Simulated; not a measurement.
# The potential across Br/Mo(110)

A slab of Br/Mo(110) between vacuum on both sides (PBE, 6 × 6 k-points in the plane). The curve is the electrostatic potential energy of an electron, averaged over planes parallel to the surface; zero is the Fermi level.

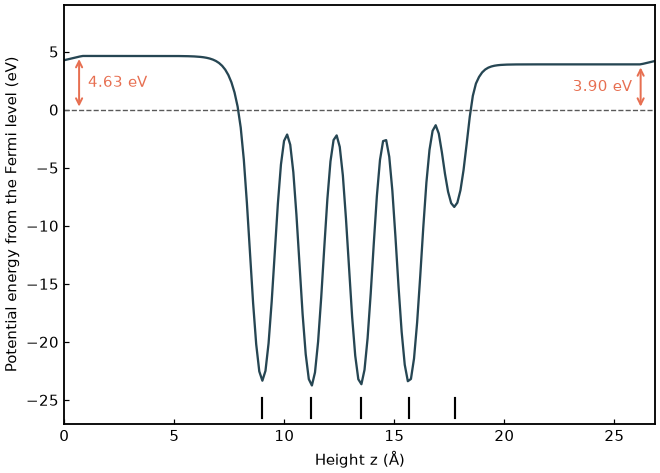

Away from the slab the potential is flat, and its height above the Fermi level is the work function: 3.90 eV on the upper face and 4.63 eV on the lower one. The difference of 0.73 eV is the step that the slab's dipole makes between its two sides. The kink at the cell's edge is the counter-step of the dipole correction. The ticks at the foot mark the five atomic layers, the adsorbate among them, 8.7 Å from the first to the last. There is one Br atom to 14.0 Å² of surface. Br sits on the upper face alone, in hollows; whether it would rather sit elsewhere isn't told here. The lower face is bare. Near the atoms the curve depends on how their cores are smoothed; only its flat parts count here. With so few layers the work function can still change by about a tenth of an eV as the slab grows.

Unless a measurement is named, the values are calculated.

Measured cost: 9.6 min on 4 threads of Arm Neoverse V1, shared host (relaxation of atoms and DOS, PBE, Mo8Br, 18 atoms, k-mesh 6×6×1, cutoff 420 eV).
